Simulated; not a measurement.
**MoS: a scan of the volume**

Aim, for MoS: follow energy and moments against volume.

Method: DFT r2SCAN+U, scalar-relativistic, plane waves, PAW.

6 further runs of the same task are left out: 6 that didn't finish. Runs told in other sessions of the task aren't counted.

## Step 1: The starting structure

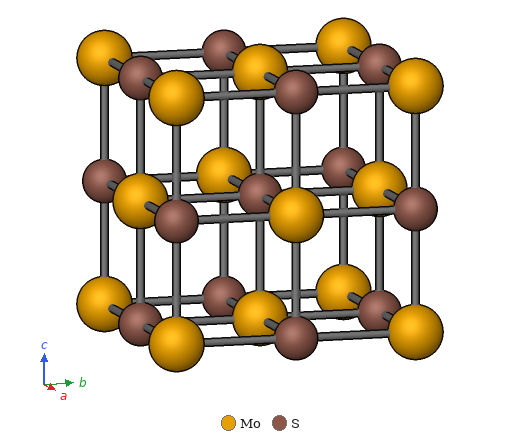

Start, viewed slightly off an axis; molybdenum amber, sulfur brown. Atoms on the faces are drawn again on the opposite ones. The cell drawn here is the conventional one.

Coordinates:

```
CELL_PARAMETERS angstrom
0.00000 2.73394 2.73394
2.73394 0.00000 2.73394
2.73394 2.73394 0.00000
ATOMIC_POSITIONS crystal
Mo 0.00000 0.00000 0.00000
S 0.50000 0.50000 0.50000
```

This cell was relaxed beforehand with the same method: volume 20.43 Å³/atom, gap on the mesh none (metal), site moments up to 3.3 μB.

The structure is invented: a known structure type filled with these elements, not a reported compound.

## Step 2: V/V0 = 0.8, start: ferromagnetic

Contents of input.yaml:

```yaml
crystal:
  lattice:
    - [0.0, 2.5379664848, 2.5379664848]
    - [2.5379664848, 0.0, 2.5379664848]
    - [2.5379664848, 2.5379664848, 0.0]
  atoms:
    - { symbol: Mo, position: [0.0, 0.0, 0.0], spin: 2.0 }
    - { symbol: S, position: [0.5, 0.5, 0.5] }
basis:
  ecutwfc: 500
kpoints:
  mp_grid: { grid: [14, 14, 14] }
hamiltonian:
  xc: r2scan
  hubbard: { sites: [{ species: Mo, l: d, u_eff: 4.38 }] }
scf:
  occupations: { method: gaussian, width: 0.1 }
output:
  forces: true
  stress: true
  eigenvalues: true
  populations: true
  write_density: true
  write_potential: true
  elf: true
  volumetric_format: npy
magnetization:
  spin_polarized: true
```

Command:

```console
> dft run input.yaml --threads 1 --pin off --max-ram 2560MiB --backend cpu --events-out ev --progress --plain --runs-dir out
```

Standard output:

```text
Warning: RAYON_NUM_THREADS=1 ignored (pool sized by the plan → 1); use --threads N
Mo: projections on atomic orbitals take those of the free atom [Ar 3d10] 4s2 4p6 4d5 5s1, of charge +0.00 (hamiltonian.pseudopotentials.projection_atoms); the dataset's partial waves leave at most 6.0e-6 of an orbital's norm unspanned inside its sphere
S: projections on atomic orbitals take those of the free atom [Ne] 3s2 3p4, of charge +0.00 (hamiltonian.pseudopotentials.projection_atoms); the dataset's partial waves leave at most 1.6e-7 of an orbital's norm unspanned inside its sphere
Engine: dft, x86_64-unknown-linux-gnu
Pseudopotentials: kind: paw
Pseudopotential: Mo, paw, valence charge 14, recommended cutoff 500 eV (meta_gga), Mo.paw
Pseudopotential: S, paw, valence charge 6, recommended cutoff 500 eV (meta_gga), S.paw
Functional definition: r2SCAN
  parameter k0 = 0.174
  parameter k1 = 0.065
  parameter a1 = 4.9479
  exchange = r2scan_x(k0 = k0, k1 = k1, a1 = a1)
  correlation = r2scan_c
Crystal: 2 atoms, lattice volume = 32.695 Å³
Basis set: ecut = 500 eV, 869 PW (Γ), exchange–correlation on 108×108×108 points (64 copies of the dense FFT grid, shifted against one another)
Bands: 15, of which v1, the nominal top of the filled ones, is band 10 counted from 1 (9 counted from 0)
Symmetry: 48 space group operations
Space group: Fm-3m (ITA 225), of the structure as read, at distance tolerance 3.2e-5 Å
Magnetic group: BNS 225.116 (UNI 1618), of the structure as read, at distance tolerance 3.2e-5 Å
k-points: 104 of 2744
Non-local potential: Mo, projectors of the file, l = 0: 3, l = 1: 2, l = 2: 2, l = 3: 1
Non-local potential: S, projectors of the file, l = 0: 2, l = 1: 2, l = 2: 2
PAW form: soft (Blöchl's): semilocal exchange-correlation on the pseudo side does not see the compensation charge
PAW frozen core: Mo, regenerated for the run's functional (the file was generated under x = pbe(κ = 0.804, μ = 0.2195149727645171), c = pbe(β = 0.06672455060314922))
PAW frozen core: S, regenerated for the run's functional (the file was generated under x = pbe(κ = 0.804, μ = 0.2195149727645171), c = pbe(β = 0.06672455060314922))
PAW one-centre angular grid: Mo, 590 points (default); XC on 160 Gauss nodes
PAW one-centre angular grid: S, 302 points (default); XC on 160 Gauss nodes
Initial density: superposition of atomic densities (chi_scale 0.1, normalization cell)
Starting moments: Σ|m| = 2 μB on 1 of 2 sites
Initial wavefunctions: pseudopotential atomic-orbital guess
Functional: x = r2scan, c = r2scan; τ floored in thin density (d = 2e-4 eV/Å³)
SCF iter   1: F=—  HF=-5869.066659 eV  |F-HF|=—  |Δ(HF+E_count)|=         —  Δρ=4.54e-2 (↑4.44e-2 ↓4.54e-2)  dr2=1.74e0  dr2_τ=7.01e-2  dr2_m=3.22e-1  M=2.937 μB ∫|m|=2.939 μB  β_m=1.00  ethr=3.10e-3  ⟨swp⟩=5.1  Hψ=17571  notcnv=0
preconditioner: auto → Kerker (q_TF=auto, 2.514 Å⁻¹)  [metal: Δε(μ)=0.035 eV  Ē_g=10.445 eV  σ=0.100 eV  W_gap=0.19  n_scr=14 (ndim 8)  ℏωp=22.5 eV  f_vac=0.000  D(μ)=1.49/eV (n_scr^D=14)]
spin=Collinear: Kerker preconditioning applied to the charge; magnetization (m = ρ↑ − ρ↓) channel mixes plain (no charge-response kernel on spin).
SCF iter   2: F=—  HF=-5870.022351 eV  |F-HF|=—  |Δ(HF+E_count)|=   9.56e-1  Δρ=2.78e-2 (↑1.92e-2 ↓2.78e-2)  dr2=7.79e-1  dr2_τ=7.11e-3  dr2_m=4.19e-2  M=3.332 μB ∫|m|=3.337 μB  β_m=1.00  ethr=3.10e-3  ⟨swp⟩=2.5  Hψ=7748  notcnv=0  defer=147  κ⁻¹=1.0e0(r=1)
SCF iter   3: F=—  HF=-5870.090997 eV  |F-HF|=—  |Δ(HF+E_count)|=   6.86e-2  Δρ=9.44e-3 (↑9.44e-3 ↓8.90e-3)  dr2=3.18e-2  dr2_τ=8.54e-3  dr2_m=1.29e-2  M=3.454 μB ∫|m|=3.472 μB  β_m=1.00  ethr=3.10e-3  ⟨swp⟩=2.7  Hψ=5861  notcnv=0  defer=147  κ⁻¹=1.5e-2(r=2)
SCF iter   4: F=—  HF=-5870.207906 eV  |F-HF|=—  |Δ(HF+E_count)|=   1.17e-1  Δρ=5.62e-3 (↑5.62e-3 ↓4.73e-3)  dr2=1.69e-2  dr2_τ=5.64e-4  dr2_m=2.31e-3  M=3.540 μB ∫|m|=3.561 μB  β_m=1.00  ethr=1.59e-4  ⟨swp⟩=2.3  Hψ=5737  notcnv=0  defer=152  κ⁻¹=2.7e-3(r=3)
SCF iter   5: F=—  HF=-5870.279638 eV  |F-HF|=—  |Δ(HF+E_count)|=   7.17e-2  Δρ=2.24e-3 (↑2.24e-3 ↓2.04e-3)  dr2=2.59e-3  dr2_τ=1.30e-4  dr2_m=7.56e-4  M=3.604 μB ∫|m|=3.625 μB  β_m=1.20  ethr=8.43e-5  ⟨swp⟩=2.4  Hψ=5337  notcnv=0  defer=152
Mixer restart at iter 5: flushing history
spin-set hold released at iteration 5 (site moments contracting): the magnetisation degrees of freedom join the quasi-Newton model from the next iteration; the mixer history was flushed
SCF iter   6: F=—  HF=-5870.322522 eV  |F-HF|=—  |Δ(HF+E_count)|=   4.29e-2  Δρ=2.13e-3 (↑2.13e-3 ↓1.76e-3)  dr2=3.06e-3  dr2_τ=9.33e-5  dr2_m=3.68e-4  M=3.656 μB ∫|m|=3.680 μB  β_m=1.20  ethr=1.30e-5  ⟨swp⟩=2.6  Hψ=4912  notcnv=0  defer=152  κ⁻¹=1.0e0(r=1)
SCF iter   7: F=—  HF=-5870.382959 eV  |F-HF|=—  |Δ(HF+E_count)|=   6.04e-2  Δρ=2.06e-3 (↑1.36e-3 ↓2.06e-3)  dr2=2.75e-3  dr2_τ=4.78e-5  dr2_m=2.08e-4  M=3.746 μB ∫|m|=3.784 μB  β_m=1.20  ethr=1.30e-5  ⟨swp⟩=2.0  Hψ=6018  notcnv=0  defer=152  κ⁻¹=1.2e-2(r=2)
SCF iter   8: F=—  HF=-5870.384974 eV  |F-HF|=—  |Δ(HF+E_count)|=   2.01e-3  Δρ=1.75e-3 (↑1.75e-3 ↓1.14e-3)  dr2=1.13e-3  dr2_τ=3.60e-5  dr2_m=3.81e-4  M=3.744 μB ∫|m|=3.784 μB  β_m=1.20  ethr=1.30e-5  ⟨swp⟩=1.6  Hψ=4208  notcnv=0  defer=152  κ⁻¹=9.9e-3(r=3)
SCF iter   9: F=—  HF=-5870.386238 eV  |F-HF|=—  |Δ(HF+E_count)|=   1.26e-3  Δρ=1.11e-3 (↑1.11e-3 ↓7.13e-4)  dr2=6.08e-4  dr2_τ=2.51e-5  dr2_m=1.15e-4  M=3.756 μB ∫|m|=3.797 μB  β_m=1.20  ethr=5.66e-6  ⟨swp⟩=1.6  Hψ=3672  notcnv=0  defer=152  κ⁻¹=1.7e-3(r=4)
[... 4 lines left out ...]
SCF iter  14: F=—  HF=-5870.387057 eV  |F-HF|=—  |Δ(HF+E_count)|=   1.70e-6  Δρ=1.58e-5 (↑1.53e-5 ↓1.58e-5)  dr2=1.63e-7  dr2_τ=7.83e-9  dr2_m=2.33e-8  M=3.780 μB ∫|m|=3.825 μB  β_m=1.20  ethr=4.62e-9  ⟨swp⟩=2.0  Hψ=5073  notcnv=0  defer=152  κ⁻¹=1.4e-6(r=8)
SCF iter  15: F=-5870.387057 eV  HF=-5870.387057 eV  |F-HF|=1.27e-8  |Δ(HF+E_count)|=   1.92e-7  Δρ=5.05e-6 (↑5.01e-6 ↓5.05e-6)  dr2=1.45e-8  dr2_τ=4.11e-10  dr2_m=2.22e-10  M=3.781 μB ∫|m|=3.825 μB  ethr=5.00e-10  ⟨swp⟩=10.6  Hψ=19468  notcnv=0
SCF 1 converged in 15 iterations: F = -5870.387057 eV  dr2 = 1.45e-8
Symmetry: 16 space group operations
k-points: 244 of 2744
Initial density: read from a saved state, or passed on in memory by an earlier SCF of this step, an earlier step, the calling program or the single point that the run made first
Starting moments: Σ|m| = 2 μB on 1 of 2 sites; this step starts from the density that it was given
SCF iter   1: F=—  HF=-5869.763234 eV  |F-HF|=—  |Δ(HF+E_count)|=         —  Δρ=2.79e-2 (↑2.79e-2 ↓2.27e-3)  dr2=1.35e-1  dr2_τ=6.68e-3  dr2_m=6.00e-2  M=3.658 μB ∫|m|=3.662 μB  ethr=5.00e-6  ⟨swp⟩=1.0  Hψ=62311  notcnv=0
preconditioner: auto → Kerker (q_TF=auto, 2.514 Å⁻¹)  [metal: Δε(μ)=0.005 eV  Ē_g=11.347 eV  σ=0.100 eV  W_gap=0.03  n_scr=14 (ndim 8)  ℏωp=22.5 eV  f_vac=0.000  D(μ)=0.61/eV (n_scr^D=0)]
spin=Collinear: Kerker preconditioning applied to the charge; magnetization (m = ρ↑ − ρ↓) channel mixes plain (no charge-response kernel on spin).
SCF iter   2: F=—  HF=-5870.386716 eV  |F-HF|=—  |Δ(HF+E_count)|=         —  Δρ=2.64e-3 (↑2.64e-3 ↓7.75e-4)  dr2=3.18e-3  dr2_τ=1.65e-4  dr2_m=4.90e-4  M=3.756 μB ∫|m|=3.799 μB  ethr=5.00e-6  ⟨swp⟩=1.0  Hψ=43043  notcnv=0
SCF iter   3: F=—  HF=-5870.387057 eV  |F-HF|=—  |Δ(HF+E_count)|=   3.41e-4  Δρ=1.41e-4 (↑1.41e-4 ↓3.01e-5)  dr2=7.90e-6  dr2_τ=5.27e-7  dr2_m=1.10e-6  M=3.780 μB ∫|m|=3.825 μB  ethr=5.00e-6  ⟨swp⟩=1.0  Hψ=17647  notcnv=0
SCF iter   4: F=-5870.387057 eV  HF=-5870.387057 eV  |F-HF|=2.15e-9  |Δ(HF+E_count)|=   1.98e-7  Δρ=3.94e-6 (↑3.94e-6 ↓3.93e-6)  dr2=8.02e-9  dr2_τ=1.57e-9  dr2_m=1.28e-9  M=3.781 μB ∫|m|=3.825 μB  ethr=5.00e-10  ⟨swp⟩=2.0  Hψ=21370  notcnv=0
SCF iter   5: F=-5870.387057 eV  HF=-5870.387057 eV  |F-HF|=2.24e-9  |Δ(HF+E_count)|=  1.30e-10  Δρ=3.99e-6 (↑3.99e-6 ↓3.97e-6)  dr2=8.21e-9  dr2_τ=1.61e-9  dr2_m=1.30e-9  M=3.781 μB ∫|m|=3.825 μB  ethr=4.01e-11  ⟨swp⟩=1.0  Hψ=25860  notcnv=0
SCF 2 converged in 5 iterations: F = -5870.387057 eV  dr2 = 8.21e-9
SCF iter   1: F=—  HF=-5869.786183 eV  |F-HF|=—  |Δ(HF+E_count)|=         —  Δρ=2.94e-2 (↑2.94e-2 ↓2.91e-3)  dr2=1.54e-1  dr2_τ=7.62e-3  dr2_m=6.71e-2  M=3.624 μB ∫|m|=3.628 μB  ethr=5.00e-6  ⟨swp⟩=1.0  Hψ=62368  notcnv=0
preconditioner: auto → Kerker (q_TF=auto, 2.514 Å⁻¹)  [metal: Δε(μ)=0.012 eV  Ē_g=11.350 eV  σ=0.100 eV  W_gap=0.06  n_scr=14 (ndim 8)  ℏωp=22.5 eV  f_vac=0.000  D(μ)=0.56/eV (n_scr^D=0)]
spin=Collinear: Kerker preconditioning applied to the charge; magnetization (m = ρ↑ − ρ↓) channel mixes plain (no charge-response kernel on spin).
SCF iter   2: F=—  HF=-5870.377259 eV  |F-HF|=—  |Δ(HF+E_count)|=         —  Δρ=4.43e-3 (↑4.43e-3 ↓8.83e-4)  dr2=6.81e-3  dr2_τ=3.40e-4  dr2_m=1.15e-3  M=3.745 μB ∫|m|=3.783 μB  ethr=5.00e-6  ⟨swp⟩=1.0  Hψ=44537  notcnv=0
SCF iter   3: F=—  HF=-5870.386915 eV  |F-HF|=—  |Δ(HF+E_count)|=   9.66e-3  Δρ=3.94e-4 (↑3.94e-4 ↓3.01e-4)  dr2=6.14e-5  dr2_τ=3.12e-6  dr2_m=1.44e-5  M=3.768 μB ∫|m|=3.811 μB  ethr=5.00e-6  ⟨swp⟩=1.0  Hψ=21600  notcnv=0
```

Wall time 6 min (1 thread of Intel Xeon at 2.50GHz (Skylake/Cascade Lake), shared host).

Time ran out before the run ended; nothing from it is used below.

[end of part 1 of 4]
